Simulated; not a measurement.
## Geometry relaxation of AlNH₂F

System: AlNH₂F, multiplicity 2.
Method: r2SCAN/def2-SVP, UKS.

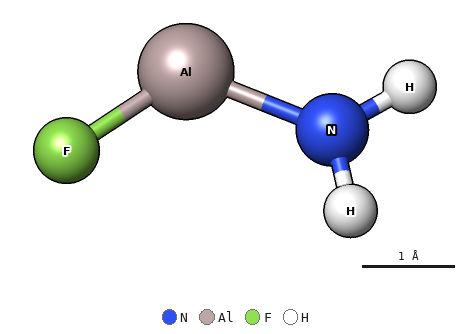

The input geometry (ball-and-stick view, seen at an oblique angle). Sticks mark near contacts. Bond lengths as drawn: Al–F 1.64 Å, Al–N 1.75 Å and H–N 1.01 Å.

The input:
```yaml
crystal:
  periodic: [false, false, false]
  atoms:
    - {symbol: N, position_ang: [-0.112300, 0.982600, -0.025800]}
    - {symbol: Al, position_ang: [0.152500, -0.739100, 0.092300]}
    - {symbol: F, position_ang: [1.041800, -1.345500, 1.331100]}
    - {symbol: H, position_ang: [0.246300, 1.661500, 0.624800]}
    - {symbol: H, position_ang: [-0.645100, 1.426000, -0.754900]}
basis:
  gaussian: {orbitals: def2-SVP}
hamiltonian: {xc: r2scan}
relax: {}
magnetization: {spin_polarized: true, initial_magnetization: 1}
```

Launched with:
```bash
dft run in.yaml --threads 1 --pin off --max-ram 3480MiB --events-out events.jsonl --progress --plain --runs-dir runs
```

Log:
```
The last accepted step is kept in runs//last_step.txt (removed where the run ends without a failure and the disk answers)
Functional definition: r2SCAN
  name "r2SCAN"
  parameter k0 = 0.174
  parameter k1 = 0.065
  parameter a1 = 4.9479
  exchange = r2scan_x(k0 = k0, k1 = k1, a1 = a1)
  correlation = r2scan_c
629 factors; their error is unknown
mean field evaluation 1: about -10820.5442 eV, gradient 4.9e1 eV
mean field evaluation 2: about -10778.9004 eV, gradient 9.0e1 eV
mean field evaluation 4: about -10829.5912 eV, gradient 1.1e1 eV
mean field evaluation 8: about -10829.9685 eV, gradient 1.0e-1 eV
mean field evaluation 16: about -10829.9685 eV, gradient 3.6e-5 eV
mean field -10829.96854457 eV, -397.9940031967 hartree, gradient 3.6e-5 eV, S^2 0.753040; 0 other end points of the search recorded, 0 dependent functions left out
the calculation of the forces begins
reference -10829.96855856 eV, -397.9940037109 hartree; 16, 15 occupied and 40, 41 virtual orbitals, 629 factors
relax step   1: F+E_penalty+E_count = -10829.96854457 eV  Δ(F+E_penalty+E_count) = +0.000e0 eV  max|allowed force component| = 8.253e-1 eV/Å  Δτ_max = 0.0000 Å  (31 SCF iters, accepted)
these checks for a lower state are left out or cut short: starts, cluster_reference, orbital_swaps, neighbouring_geometries, increment
629 factors; their error is unknown
mean field -10829.99404909 eV, -397.9949404703 hartree, gradient 1.4e-5 eV, S^2 0.753154; 0 other end points of the search recorded, 0 dependent functions left out
the calculation of the forces begins
reference -10829.99406300 eV, -397.9949409816 hartree; 16, 15 occupied and 40, 41 virtual orbitals, 629 factors
relax step   2: F+E_penalty+E_count = -10829.99404909 eV  Δ(F+E_penalty+E_count) = -2.550e-2 eV  max|allowed force component| = 4.789e-1 eV/Å  Δτ_max = 0.0161 Å  (33 SCF iters, accepted)
these checks for a lower state are left out or cut short: starts, cluster_reference, orbital_swaps, neighbouring_geometries, increment
629 factors; their error is unknown
mean field -10830.00374585 eV, -397.9952968197 hartree, gradient 1.7e-5 eV, S^2 0.753272; 0 other end points of the search recorded, 0 dependent functions left out
the calculation of the forces begins
reference -10830.00375966 eV, -397.9952973272 hartree; 16, 15 occupied and 40, 41 virtual orbitals, 629 factors
relax step   3: F+E_penalty+E_count = -10830.00374585 eV  Δ(F+E_penalty+E_count) = -9.697e-3 eV  max|allowed force component| = 1.534e-2 eV/Å  Δτ_max = 0.0203 Å  (33 SCF iters, accepted)
these checks for a lower state are left out or cut short: starts, cluster_reference, orbital_swaps, neighbouring_geometries, increment
629 factors; their error is unknown
mean field evaluation 32: about -10830.0407 eV, gradient 1.6e-1 eV
mean field -10830.00382200 eV, -397.9952996181 hartree, gradient 9.4e-6 eV, S^2 0.753271; 0 other end points of the search recorded, 0 dependent functions left out
the calculation of the forces begins
reference -10830.00383580 eV, -397.9953001254 hartree; 16, 15 occupied and 40, 41 virtual orbitals, 629 factors
relax step   4: F+E_penalty+E_count = -10830.00382200 eV  Δ(F+E_penalty+E_count) = -7.615e-5 eV  max|allowed force component| = 8.913e-3 eV/Å  Δτ_max = 0.0036 Å  (27 SCF iters, accepted)
```

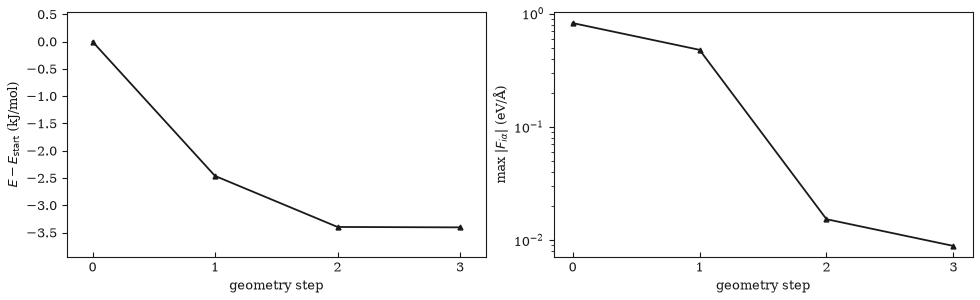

Progress of the relaxation, step by step (the first geometry is step 0 here and step 1 in the log).

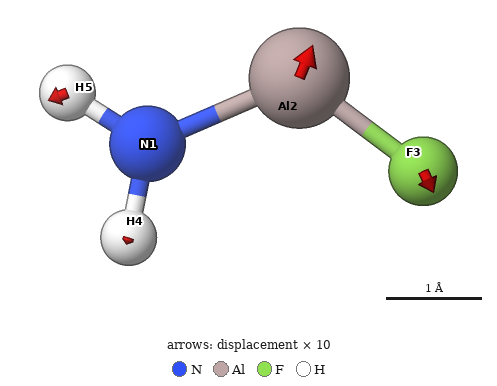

The starting structure with the displacements as red arrows, magnified 10 times (ball-and-stick view, seen on its broad side). The two geometries are laid on each other by the best rigid fit. The atom that moves furthest after the best rigid fit is Al2 (0.038 Å). By element the largest moves are Al 0.038 Å, F 0.026 Å, H 0.023 Å, N 0.005 Å. Among the contacts that change: Al2–F3 1.641 → 1.675 Å, N1–Al2 1.746 → 1.774 Å, N1–H4 1.006 → 1.018 Å. Among the angles that change: N1–Al2–F3 119.8° → 117.5°. The energy falls by 3.40 kJ/mol in 3 geometry steps. Largest force component: 0.83 eV/Å at the start, 0.0089 eV/Å at the end. (Atoms are counted from 1 in the order of the input.)

```
629 factors; their error is unknown
mean field -10830.00382200 eV, -397.9952996181 hartree, gradient 1.1e-5 eV, S^2 0.753271; 1 other end points of the search recorded, 0 dependent functions left out
the calculation of the forces begins
reference -10830.00383580 eV, -397.9953001254 hartree; 16, 15 occupied and 40, 41 virtual orbitals, 629 factors
Total energy: -10830.00383580 eV, -397.9953001254 hartree
Atom 0 at    -0.114936     0.982700    -0.029502 Å, force    -0.005731    -0.001558    -0.008913 eV/Å
Atom 1 at     0.142352    -0.769711     0.071831 Å, force     0.003620    -0.000199     0.005439 eV/Å
Atom 2 at     1.055864    -1.343302     1.352729 Å, force    -0.002838     0.006664    -0.003195 eV/Å
Atom 3 at     0.248849     1.667669     0.629471 Å, force     0.000790    -0.008507    -0.000175 eV/Å
Atom 4 at    -0.648929     1.448144    -0.757029 Å, force     0.004158     0.003600     0.006845 eV/Å
Dipole moment:    -0.224654     0.331507    -0.283967 e Å
```

Trajectory as extended XYZ (Å, eV, eV/Å), 4 frames, from step=1 to step=4:
```
5
Properties=species:S:1:pos:R:3:forces:R:3 step=1 energy=-10829.96854
N    -0.1123    0.9826   -0.0258   -0.0069   0.0930   0.0049
Al    0.1525   -0.7391    0.0923   -0.5002  -0.4466  -0.8253
F     1.0418   -1.3455    1.3311    0.5695  -0.3120   0.8059
H     0.2463    1.6615    0.6248    0.1465   0.4207   0.2889
H    -0.6451    1.4260   -0.7549   -0.2090   0.2449  -0.2745
5
Properties=species:S:1:pos:R:3:forces:R:3 step=2 energy=-10829.99405
N    -0.1135    0.9835   -0.0273    0.0004   0.1585   0.0265
Al    0.1494   -0.7533    0.0853   -0.2967  -0.1991  -0.4789
F     1.0483   -1.3494    1.3403    0.3221  -0.1620   0.4582
H     0.2478    1.6691    0.6282    0.0170   0.1175   0.0447
H    -0.6488    1.4355   -0.7590   -0.0428   0.0851  -0.0504
5
Properties=species:S:1:pos:R:3:forces:R:3 step=3 energy=-10830.00375
N    -0.1149    0.9838   -0.0291    0.0007  -0.0153  -0.0017
Al    0.1434   -0.7686    0.0735   -0.0104   0.0035  -0.0150
F     1.0559   -1.3469    1.3522    0.0065   0.0080   0.0110
H     0.2481    1.6702    0.6287    0.0017  -0.0034   0.0021
H    -0.6492    1.4470   -0.7577    0.0016   0.0073   0.0036
5
Properties=species:S:1:pos:R:3:forces:R:3 step=4 energy=-10830.00382
N    -0.1149    0.9827   -0.0295   -0.0057  -0.0016  -0.0089
Al    0.1424   -0.7697    0.0718    0.0036  -0.0002   0.0054
F     1.0559   -1.3433    1.3527   -0.0028   0.0067  -0.0032
H     0.2488    1.6677    0.6295    0.0008  -0.0085  -0.0002
H    -0.6489    1.4481   -0.7570    0.0042   0.0036   0.0068
```

Summary:

```csv
quantity,value
outcome,converged
total energy,−397.995300 hartree
basis functions,56
largest force,0.011 eV/Å
⟨S²⟩,0.753
SCF solution under orbital rotations,stable
dipole moment,2.36 D
hardware,"1 thread of Arm Neoverse V1, 112 GiB of memory available, shared host"
wall time,25 s
peak memory,0.16 GiB
```
